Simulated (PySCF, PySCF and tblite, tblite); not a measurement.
# C₅H₉N: conformers and averaged spectra

Aim: find the conformers of C₅H₉N (`CCCCC#N`), weigh them, and average their properties.

Computed with tblite 0.8.0 (tight binding) and PySCF 2.14.0 (DFT, with response routines of our own); each step states its level. Atoms count from 0 throughout.

## (1) The starting structure

15 atoms, charge 0, multiplicity 1; geometry from: MMFF94s geometry.

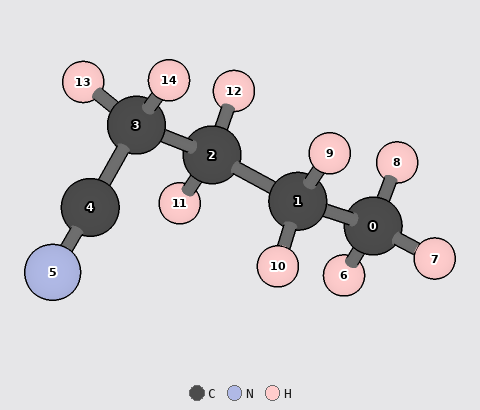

The starting geometry (carbon dark grey, nitrogen light blue, hydrogen pink), atoms numbered.

## (2) GFN2-xTB relaxation, conformer 1

What the job is given:

```
{"job": {"xc": "GFN2-xTB", "basis": "xTB", "kind": "relax"}, "charge": 0, "multiplicity": 1}
C      1.981200    -0.786500    -0.076200
C      0.601300    -0.464700     0.504500
C     -0.116800     0.590600    -0.305800
C     -1.482500     0.984900     0.277600
C     -2.466600    -0.109700     0.181900
N     -3.249200    -0.964500     0.084400
H      1.880900    -1.162300    -1.100800
H      2.485500    -1.539300     0.531400
H      2.610500     0.106100    -0.096300
H      0.728400    -0.120100     1.549700
H      0.014400    -1.394200     0.552900
H     -0.258100     0.236700    -1.338200
H      0.492100     1.497300    -0.347400
H     -1.859700     1.855800    -0.248500
H     -1.365900     1.278000     1.337800
```

Run with:

```sh
$ OMP_NUM_THREADS=1 python ens_run.py task.json out
```

This one command runs the whole study; its stages follow in the order run.

Standard output:

```text
step      E/eV     max force
  0    -494.65153    2.542
  1    -494.59988    6.225
  2    -494.70497    0.577
  3    -494.71147    0.343
  4    -494.71795    0.192
  5    -494.72020    0.134
  6    -494.72146    0.075
  7    -494.72203    0.082
  8    -494.72247    0.063
  9    -494.72274    0.047
 10    -494.72301    0.041
 11    -494.72332    0.053
 12    -494.72363    0.053
 13    -494.72386    0.045
 14    -494.72404    0.039
 15    -494.72404    0.039
 16    -494.72413    0.038
 17    -494.72437    0.124
 18    -494.72431    0.223
 19    -494.72453    0.034
 20    -494.72461    0.034
 21    -494.72484    0.090
 22    -494.72495    0.077
 23    -494.72508    0.036
 24    -494.72522    0.048
 25    -494.72542    0.097
 26    -494.72563    0.104
 27    -494.72584    0.066
 28    -494.72605    0.048
 29    -494.72630    0.089
 30    -494.72653    0.095
 31    -494.72667    0.067
 32    -494.72673    0.022
 33    -494.72677    0.033
 34    -494.72682    0.048
 35    -494.72687    0.048
 36    -494.72693    0.033
 37    -494.72698    0.024
 38    -494.72704    0.039
 39    -494.72712    0.064
 40    -494.72724    0.072
 41    -494.72736    0.046
 42    -494.72744    0.024
 43    -494.72751    0.035
 44    -494.72758    0.054
 45    -494.72766    0.047
 46    -494.72772    0.018
 47    -494.72776    0.017
 48    -494.72780    0.033
 49    -494.72783    0.033
 50    -494.72785    0.017
 51    -494.72787    0.008
 52    -494.72788    0.014
 53    -494.72789    0.023
 54    -494.72791    0.022
 55    -494.72792    0.012
 56    -494.72794    0.013
 57    -494.72795    0.016
 58    -494.72796    0.014
 59    -494.72797    0.009
 60    -494.72798    0.008
 61    -494.72798    0.007
 62    -494.72798    0.006
 63    -494.72799    0.005
 64    -494.72799    0.004
 65    -494.72799    0.004
```

Relaxing gained 0.076 eV and moved the atoms by 0.07 Å on average (rms).

GFN2-xTB relaxation, conformer 2:

What the job is given:

```
{"job": {"xc": "GFN2-xTB", "basis": "xTB", "kind": "relax"}, "charge": 0, "multiplicity": 1}
C     -2.184000    -0.197500     0.100900
C     -0.855100     0.438700     0.430100
C      0.308700    -0.291000    -0.259700
C      1.646300     0.354900     0.070500
C      2.746100    -0.352300    -0.591900
N      3.612600    -0.901300    -1.137000
H     -2.999400     0.340000     0.611100
H     -2.218000    -1.238700     0.418100
H     -2.381800    -0.153300    -0.973500
H     -0.705900     0.401300     1.529900
H     -0.866300     1.488100     0.142900
H      0.138000    -0.264000    -1.347300
H      0.297900    -1.344300     0.038600
H      1.812800     0.315700     1.160100
H      1.643800     1.411500    -0.214700
```

Standard output:

```text
step      E/eV     max force
  0    -494.66263    2.362
  1    -494.60746    6.178
  2    -494.71021    0.587
  3    -494.71545    0.300
  4    -494.71944    0.248
  5    -494.72193    0.160
  6    -494.72262    0.080
  7    -494.72304    0.063
  8    -494.72323    0.050
  9    -494.72330    0.022
 10    -494.72330    0.022
 11    -494.72332    0.050
 12    -494.72336    0.018
 13    -494.72338    0.013
 14    -494.72340    0.011
 15    -494.72341    0.011
 16    -494.72343    0.011
 17    -494.72344    0.011
 18    -494.72345    0.009
 19    -494.72346    0.009
 20    -494.72347    0.007
 21    -494.72347    0.007
 22    -494.72348    0.006
 23    -494.72348    0.007
 24    -494.72349    0.005
 25    -494.72349    0.004
 26    -494.72349    0.004
```

Gain 0.061 eV; displacement 0.02 Å root mean square.

GFN2-xTB relaxation, conformer 3:

What the job is given:

```
{"job": {"xc": "GFN2-xTB", "basis": "xTB", "kind": "relax"}, "charge": 0, "multiplicity": 1}
C     -1.889300    -0.196500     0.032900
C     -0.862300     0.919500    -0.011900
C      0.503700     0.462200    -0.557600
C      1.199800    -0.560300     0.308800
C      2.537200    -0.879100    -0.199200
N      3.589700    -1.123900    -0.621400
H     -1.620400    -0.978100     0.736900
H     -2.020200    -0.639800    -0.951000
H     -2.860200     0.206500     0.351500
H     -0.731000     1.324700     1.010100
H     -1.241600     1.728000    -0.630900
H      1.130500     1.349100    -0.661600
H      0.354600     0.066800    -1.564000
H      0.618500    -1.492400     0.361900
H      1.286600    -0.178800     1.343400
```

Standard output:

```text
step      E/eV     max force
  0    -494.64569    2.194
  1    -494.60540    5.631
  2    -494.69040    0.615
  3    -494.69567    0.317
  4    -494.69911    0.248
  5    -494.70226    0.187
  6    -494.70288    0.074
  7    -494.70323    0.045
  8    -494.70344    0.057
  9    -494.70360    0.048
 10    -494.70369    0.031
 11    -494.70369    0.031
 12    -494.70373    0.026
 13    -494.70376    0.162
 14    -494.70390    0.036
 15    -494.70395    0.028
 16    -494.70410    0.028
 17    -494.70418    0.028
 18    -494.70425    0.036
 19    -494.70430    0.028
 20    -494.70434    0.014
 21    -494.70437    0.015
 22    -494.70438    0.010
 23    -494.70439    0.009
 24    -494.70440    0.008
 25    -494.70440    0.007
 26    -494.70441    0.007
 27    -494.70441    0.008
 28    -494.70442    0.008
 29    -494.70442    0.006
 30    -494.70443    0.004
```

The energy fell by 0.059 eV, and the atoms moved 0.02 Å (root mean square).

## (3) GFN2-xTB relaxation, conformer 4

What the job is given:

```
{"job": {"xc": "GFN2-xTB", "basis": "xTB", "kind": "relax"}, "charge": 0, "multiplicity": 1}
C     -1.655200     0.361300    -0.577800
C     -0.846700     0.243900     0.686800
C      0.311900    -0.778400     0.594300
C      1.366100    -0.441800    -0.467500
C      2.096100     0.785000    -0.141300
N      2.670400     1.762300     0.091500
H     -2.038700    -0.608600    -0.903900
H     -1.071400     0.802800    -1.387900
H     -2.519900     1.015000    -0.403900
H     -1.511300    -0.078800     1.513300
H     -0.457900     1.223200     0.977100
H     -0.123800    -1.764800     0.366100
H      0.774400    -0.858600     1.586100
H      0.923100    -0.382900    -1.458400
H      2.078500    -1.271400    -0.496300
```

Standard output:

```text
step      E/eV     max force
  0    -494.63920    1.843
  1    -494.62614    4.436
  2    -494.68000    0.583
  3    -494.68815    0.380
  4    -494.69348    0.218
  5    -494.69751    0.160
  6    -494.69822    0.085
  7    -494.69900    0.094
  8    -494.69946    0.092
  9    -494.69984    0.045
 10    -494.70023    0.057
 11    -494.70083    0.100
 12    -494.70157    0.133
 13    -494.70228    0.104
 14    -494.70286    0.066
 15    -494.70339    0.060
 16    -494.70395    0.085
 17    -494.70442    0.072
 18    -494.70476    0.041
 19    -494.70500    0.041
 20    -494.70520    0.053
 21    -494.70537    0.037
 22    -494.70537    0.037
 23    -494.70542    0.083
 24    -494.70553    0.039
 25    -494.70561    0.026
 26    -494.70568    0.024
 27    -494.70574    0.028
 28    -494.70585    0.029
 29    -494.70594    0.024
 30    -494.70601    0.021
 31    -494.70606    0.019
 32    -494.70611    0.018
 33    -494.70616    0.018
 34    -494.70621    0.014
 35    -494.70624    0.014
 36    -494.70627    0.016
 37    -494.70632    0.025
 38    -494.70639    0.029
 39    -494.70646    0.025
 40    -494.70653    0.022
 41    -494.70659    0.022
 42    -494.70666    0.025
 43    -494.70673    0.027
 44    -494.70681    0.019
 45    -494.70686    0.014
 46    -494.70689    0.014
 47    -494.70692    0.016
 48    -494.70696    0.014
 49    -494.70699    0.013
 50    -494.70700    0.009
 51    -494.70702    0.008
 52    -494.70703    0.009
 53    -494.70704    0.009
 54    -494.70705    0.008
 55    -494.70706    0.008
 56    -494.70707    0.008
 57    -494.70708    0.008
 58    -494.70709    0.008
 59    -494.70710    0.010
 60    -494.70712    0.011
 61    -494.70713    0.011
 62    -494.70715    0.009
 63    -494.70716    0.009
 64    -494.70717    0.007
 65    -494.70718    0.007
 66    -494.70719    0.006
 67    -494.70719    0.008
 68    -494.70720    0.008
 69    -494.70720    0.005
 70    -494.70721    0.004
```

Relaxing gained 0.068 eV and moved the atoms by 0.07 Å on average (rms).

**GFN2-xTB relaxation, conformer 5**

What the job is given:

```
{"job": {"xc": "GFN2-xTB", "basis": "xTB", "kind": "relax"}, "charge": 0, "multiplicity": 1}
C      1.359400     0.939600    -0.585700
C      1.099600    -0.301300     0.236400
C     -0.185400    -1.051200    -0.085500
C     -1.476800    -0.285500     0.263000
C     -1.885200     0.658000    -0.761900
N     -2.217200     1.410100    -1.593400
H      1.270300     0.731300    -1.658700
H      2.364400     1.331000    -0.388600
H      0.651000     1.735400    -0.329000
H      1.115100    -0.044000     1.314800
H      1.938300    -0.998000     0.081900
H     -0.189800    -1.984500     0.490100
H     -0.202200    -1.335600    -1.137200
H     -1.358300     0.217500     1.231200
H     -2.287800    -1.014800     0.399400
```

Standard output:

```text
step      E/eV     max force
  0    -494.61006    3.151
  1    -494.41728    9.832
  2    -494.66454    0.796
  3    -494.67025    0.351
  4    -494.67823    0.427
  5    -494.68049    0.274
  6    -494.68202    0.072
  7    -494.68258    0.107
  8    -494.68339    0.137
  9    -494.68414    0.127
 10    -494.68506    0.086
 11    -494.68603    0.102
 12    -494.68715    0.145
 13    -494.68825    0.145
 14    -494.68931    0.086
 15    -494.69033    0.095
 16    -494.69133    0.118
 17    -494.69216    0.124
 18    -494.69268    0.068
 19    -494.69299    0.040
 20    -494.69325    0.053
 21    -494.69346    0.056
 22    -494.69361    0.029
 23    -494.69361    0.029
 24    -494.69366    0.060
 25    -494.69377    0.042
 26    -494.69383    0.024
 27    -494.69396    0.043
 28    -494.69405    0.046
 29    -494.69422    0.032
 30    -494.69439    0.034
 31    -494.69456    0.029
 32    -494.69467    0.027
 33    -494.69475    0.027
 34    -494.69483    0.025
 35    -494.69490    0.021
 36    -494.69495    0.019
 37    -494.69499    0.014
 38    -494.69503    0.016
 39    -494.69507    0.017
 40    -494.69511    0.017
 41    -494.69515    0.016
 42    -494.69519    0.016
 43    -494.69523    0.020
 44    -494.69527    0.018
 45    -494.69530    0.012
 46    -494.69532    0.012
 47    -494.69533    0.009
 48    -494.69535    0.010
 49    -494.69535    0.008
 50    -494.69536    0.007
 51    -494.69537    0.008
 52    -494.69538    0.008
 53    -494.69538    0.007
 54    -494.69539    0.006
 55    -494.69540    0.006
 56    -494.69540    0.007
 57    -494.69541    0.007
 58    -494.69541    0.007
 59    -494.69542    0.009
 60    -494.69543    0.010
 61    -494.69544    0.008
 62    -494.69545    0.006
 63    -494.69545    0.006
 64    -494.69546    0.007
 65    -494.69547    0.008
 66    -494.69547    0.007
 67    -494.69548    0.005
 68    -494.69548    0.006
 69    -494.69549    0.008
 70    -494.69550    0.008
 71    -494.69550    0.007
 72    -494.69551    0.008
 73    -494.69552    0.010
 74    -494.69554    0.014
 75    -494.69555    0.012
 76    -494.69557    0.011
 77    -494.69559    0.010
 78    -494.69560    0.012
 79    -494.69562    0.013
 80    -494.69563    0.008
 81    -494.69564    0.005
 82    -494.69564    0.006
 83    -494.69564    0.007
 84    -494.69565    0.005
 85    -494.69565    0.003
```

The energy fell by 0.086 eV, and the atoms moved 0.08 Å (root mean square).

## (4) Shieldings, conformer 1: wB97X-D/pcSseg-1 in chloroform

What the job is given:

```
{"job": {"xc": "wB97X-D", "basis": "pcSseg-1", "solvent": "chloroform", "kind": "nmr", "pop": true}, "charge": 0, "multiplicity": 1}
C      1.949898    -0.808508    -0.076214
C      0.588327    -0.455140     0.508412
C     -0.105764     0.634456    -0.305726
C     -1.481413     0.992420     0.272073
C     -2.384509    -0.127525     0.198249
N     -3.094366    -1.021000     0.129389
H      1.844192    -1.178387    -1.093630
H      2.431870    -1.579214     0.519885
H      2.597065     0.066103    -0.094838
H      0.714015    -0.113346     1.539116
H     -0.043323    -1.346269     0.528406
H     -0.224400     0.296619    -1.337956
H      0.513327     1.534634    -0.316130
H     -1.923854     1.823614    -0.284737
H     -1.385478     1.289531     1.320774
```

Standard output:

```text
coarse grid: 12072 points
cycle   1  E = -250.4853566136  dE =  7.470e-01  |g| = 4.817e-01  |ddm| = 3.272e+00
cycle   2  E = -250.4454425587  dE =  3.991e-02  |g| = 6.912e-01  |ddm| = 8.807e-01
cycle   3  E = -250.5437604174  dE = -9.832e-02  |g| = 4.137e-02  |ddm| = 4.345e-01
cycle   4  E = -250.5441371243  dE = -3.767e-04  |g| = 2.505e-02  |ddm| = 5.553e-02
cycle   5  E = -250.5442902204  dE = -1.531e-04  |g| = 2.828e-03  |ddm| = 2.181e-02
cycle   6  E = -250.5442927206  dE = -2.500e-06  |g| = 1.059e-03  |ddm| = 4.786e-03
final grid: 115384 points
cycle   7  E = -250.5838777885  dE = -1.793e-04  |g| = 4.402e-03  |ddm| = 4.108e-02
cycle   8  E = -250.5838782346  dE = -4.461e-07  |g| = 4.719e-03  |ddm| = 7.819e-03
cycle   9  E = -250.5838825870  dE = -4.352e-06  |g| = 1.057e-03  |ddm| = 3.150e-03
cycle  10  E = -250.5838828231  dE = -2.361e-07  |g| = 2.817e-04  |ddm| = 1.194e-03
cycle  11  E = -250.5838828445  dE = -2.145e-08  |g| = 4.793e-05  |ddm| = 3.052e-04
cycle  12  E = -250.5838828454  dE = -8.921e-10  |g| = 9.192e-06  |ddm| = 1.150e-04
converged SCF energy = -250.5838828454

GIAO shielding tensors (ppm)
atom      isotropic    diamagn.    paramagn.     s11        s22        s33       span
  0 C      170.958     246.422     -75.464    160.265    164.717    187.891     27.626
  1 C      160.917     249.875     -88.957    147.716    162.192    172.844     25.128
  2 C      155.360     249.749     -94.389    143.023    153.796    169.260     26.237
  3 C      168.806     249.378     -80.572    156.261    169.569    180.588     24.327
  4 C       56.822     260.854    -204.033    -64.293    -57.687    292.445    356.738
  5 N      -14.110     342.350    -356.461   -177.104   -169.886    304.659    481.763
  6 H       30.835      30.427       0.409     26.549     29.076     36.881     10.332
  7 H       30.486      28.845       1.640     25.806     27.772     37.879     12.073
  8 H       30.821      29.922       0.898     26.574     28.883     37.005     10.431
  9 H       30.562      32.623      -2.061     25.669     30.251     35.766     10.097
 10 H       30.045      33.816      -3.771     24.813     30.732     34.589      9.776
 11 H       30.296      33.090      -2.794     25.921     30.119     34.849      8.928
 12 H       30.250      32.350      -2.100     25.348     29.660     35.742     10.394
 13 H       29.140      27.092       2.048     23.755     27.508     36.157     12.402
 14 H       29.516      28.856       0.660     25.335     27.907     35.306      9.971
```

Run time: 35 s. Hardware: 1 thread of Intel Xeon Platinum 8259CL at 2.50GHz, shared host; peak memory 0.85 GiB.

Key values: HOMO -11.04 eV, LUMO 2.65 eV; dipole 4.84 D.

Orbitals, density, ELF and potential are computed afterwards from the orbital file.

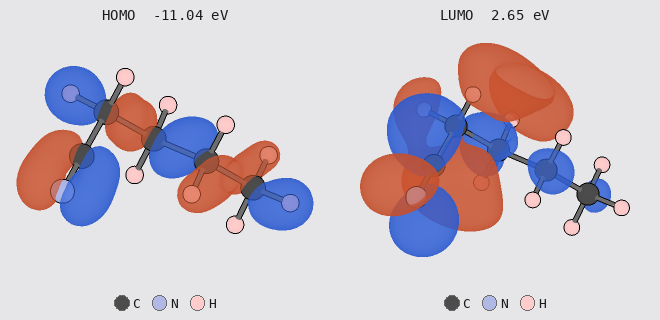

wB97X-D/pcSseg-1 orbitals near the gap, drawn at the value that encloses 70 % of each; the two colours are the two signs.

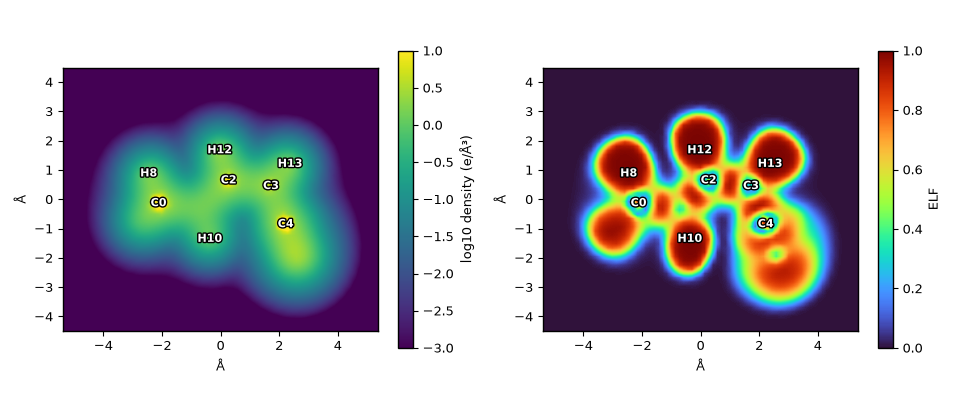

Density (left) and ELF (right) in a plane through or near 8 of the atoms.

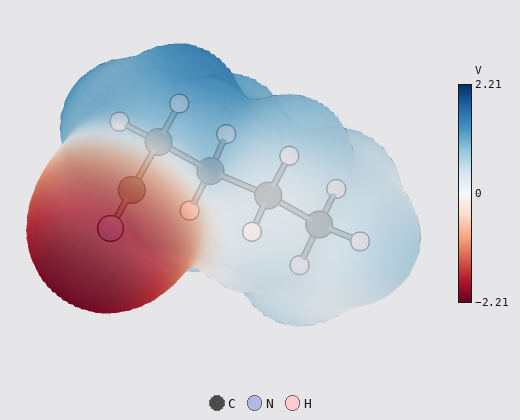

Electrostatic potential on the surface of density 0.002 e/bohr³; red is low, blue high. It runs from -2.21 V near N5 to 1.45 V near H13.

## (5) Single-point energy, conformer 1: PBE0/def2-SVP in chloroform

Changed since step 4:

```diff
@@ -1,2 +1,2 @@
-{"job": {"xc": "wB97X-D", "basis": "pcSseg-1", "solvent": "chloroform", "kind": "nmr", "pop": true}, "charge": 0, "multiplicity": 1}
+{"job": {"xc": "PBE0", "basis": "def2-SVP", "solvent": "chloroform", "kind": "sp"}, "charge": 0, "multiplicity": 1}
 C      1.949898    -0.808508    -0.076214
```

Standard output:

```text
coarse grid: 12072 points
cycle   1  E = -250.1214661791  dE =  5.069e-01  |g| = 4.492e-01  |ddm| = 3.880e+00
cycle   2  E = -250.0364915079  dE =  8.497e-02  |g| = 7.748e-01  |ddm| = 1.039e+00
cycle   3  E = -250.1693889633  dE = -1.329e-01  |g| = 1.273e-01  |ddm| = 6.178e-01
cycle   4  E = -250.1732111302  dE = -3.822e-03  |g| = 2.935e-02  |ddm| = 1.282e-01
cycle   5  E = -250.1734064205  dE = -1.953e-04  |g| = 6.554e-03  |ddm| = 3.132e-02
cycle   6  E = -250.1734175567  dE = -1.114e-05  |g| = 1.251e-03  |ddm| = 8.551e-03
cycle   7  E = -250.1734179014  dE = -3.447e-07  |g| = 3.374e-04  |ddm| = 1.319e-03
final grid: 115384 points
cycle   8  E = -250.2092073805  dE = -3.126e-05  |g| = 7.067e-03  |ddm| = 3.679e-02
cycle   9  E = -250.2092061053  dE =  1.275e-06  |g| = 7.462e-03  |ddm| = 1.469e-02
cycle  10  E = -250.2092208018  dE = -1.470e-05  |g| = 4.894e-04  |ddm| = 7.456e-03
cycle  11  E = -250.2092208526  dE = -5.077e-08  |g| = 2.146e-04  |ddm| = 6.638e-04
cycle  12  E = -250.2092208602  dE = -7.618e-09  |g| = 1.048e-04  |ddm| = 2.059e-04
cycle  13  E = -250.2092208626  dE = -2.460e-09  |g| = 1.755e-05  |ddm| = 8.846e-05
cycle  14  E = -250.2092208627  dE = -7.077e-11  |g| = 3.749e-06  |ddm| = 1.775e-05
converged SCF energy = -250.2092208627
```

Run time: 9 s. Hardware: 1 thread of Intel Xeon Platinum 8259CL at 2.50GHz, shared host; peak memory 0.7 GiB.

In short: HOMO -9.05 eV, LUMO 1.04 eV; dipole 4.57 D.

## (6) Shieldings, conformer 2: wB97X-D/pcSseg-1 in chloroform

What the job is given:

```
{"job": {"xc": "wB97X-D", "basis": "pcSseg-1", "solvent": "chloroform", "kind": "nmr", "pop": false}, "charge": 0, "multiplicity": 1}
C     -2.195971    -0.195857     0.101474
C     -0.849925     0.433194     0.437797
C      0.298074    -0.289803    -0.262120
C      1.649743     0.349797     0.079732
C      2.727969    -0.334412    -0.585175
N      3.571711    -0.888384    -1.121878
H     -2.999943     0.332874     0.607606
H     -2.220029    -1.237562     0.413571
H     -2.379386    -0.155581    -0.969924
H     -0.694281     0.400056     1.519018
H     -0.855225     1.483241     0.135013
H      0.146835    -0.257019    -1.343620
H      0.308753    -1.339869     0.039306
H      1.825969     0.308559     1.158836
H      1.661293     1.398756    -0.231549
```

Standard output:

```text
coarse grid: 12072 points
cycle   1  E = -250.4867722009  dE =  7.433e-01  |g| = 4.827e-01  |ddm| = 3.302e+00
cycle   2  E = -250.4468196634  dE =  3.995e-02  |g| = 6.913e-01  |ddm| = 9.151e-01
cycle   3  E = -250.5452707882  dE = -9.845e-02  |g| = 3.966e-02  |ddm| = 4.570e-01
cycle   4  E = -250.5456286701  dE = -3.579e-04  |g| = 2.380e-02  |ddm| = 5.356e-02
cycle   5  E = -250.5457669829  dE = -1.383e-04  |g| = 2.836e-03  |ddm| = 2.147e-02
cycle   6  E = -250.5457695067  dE = -2.524e-06  |g| = 1.032e-03  |ddm| = 4.727e-03
final grid: 115384 points
cycle   7  E = -250.5841007942  dE = -2.223e-04  |g| = 4.394e-03  |ddm| = 4.087e-02
cycle   8  E = -250.5841030034  dE = -2.209e-06  |g| = 3.802e-03  |ddm| = 7.806e-03
cycle   9  E = -250.5841056386  dE = -2.635e-06  |g| = 1.447e-03  |ddm| = 2.943e-03
cycle  10  E = -250.5841060672  dE = -4.285e-07  |g| = 3.036e-04  |ddm| = 1.447e-03
cycle  11  E = -250.5841060915  dE = -2.431e-08  |g| = 5.338e-05  |ddm| = 3.195e-04
cycle  12  E = -250.5841060927  dE = -1.227e-09  |g| = 1.139e-05  |ddm| = 1.405e-04
cycle  13  E = -250.5841060927  dE = -6.133e-11  |g| = 4.078e-06  |ddm| = 3.152e-05
converged SCF energy = -250.5841060927

GIAO shielding tensors (ppm)
atom      isotropic    diamagn.    paramagn.     s11        s22        s33       span
  0 C      170.775     245.926     -75.151    159.789    164.714    187.823     28.034
  1 C      159.823     247.867     -88.044    147.714    157.793    173.963     26.249
  2 C      153.636     250.695     -97.059    134.559    151.073    175.275     40.715
  3 C      169.422     248.280     -78.858    153.659    168.711    185.895     32.236
  4 C       56.861     258.747    -201.886    -65.041    -58.575    294.200    359.241
  5 N      -11.361     341.991    -353.352   -171.245   -166.392    303.553    474.798
  6 H       30.534      28.145       2.389     25.878     27.710     38.013     12.135
  7 H       30.805      29.877       0.928     26.603     29.066     36.746     10.143
  8 H       30.808      29.882       0.926     26.604     29.075     36.743     10.139
  9 H       30.502      31.896      -1.394     25.587     30.417     35.502      9.915
 10 H       30.504      31.902      -1.398     25.587     30.424     35.501      9.914
 11 H       30.182      33.329      -3.147     25.618     30.820     34.106      8.488
 12 H       30.179      33.318      -3.140     25.619     30.809     34.108      8.489
 13 H       29.489      28.523       0.966     24.419     29.291     34.757     10.338
 14 H       29.484      28.528       0.956     24.413     29.295     34.744     10.331
```

Wall time 29 s (1 thread of Intel Xeon Platinum 8259CL at 2.50GHz, shared host); peak memory 0.93 GiB.

This run: HOMO -11.11 eV, LUMO 2.77 eV; dipole 5.05 D.

(Part 1 of 4 ends here.)
